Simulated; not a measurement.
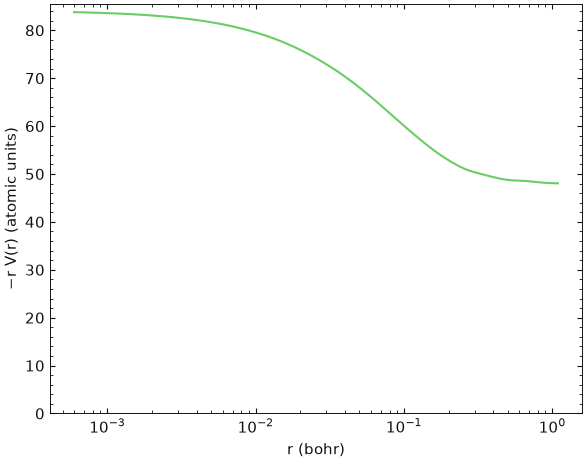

The Po⁴⁸⁺ ion in the configuration [Kr]. Theory: scalar-relativistic Kohn-Sham, PBE, spin-polarised, spherical densities, finite nucleus (computed with the in-house radial solver).

The plot shows the screened charge −r V(r) of the Kohn-Sham potential.

> Describe it and give its main numbers.

Close to the nucleus it reaches 83.8, near the nuclear charge 84; inside the finite nucleus, left of the plot, it would fall to zero. It falls through 66, midway between the nuclear and the ionic charge, at r = 0.060 bohr, and stands at 48.04 at the end of the plot (r = 1.1 bohr); the net charge is +48. The exact potential would level off one unit above the net charge.

Time and hardware: the run behind this took 0.16 s on one thread (processor not recorded).
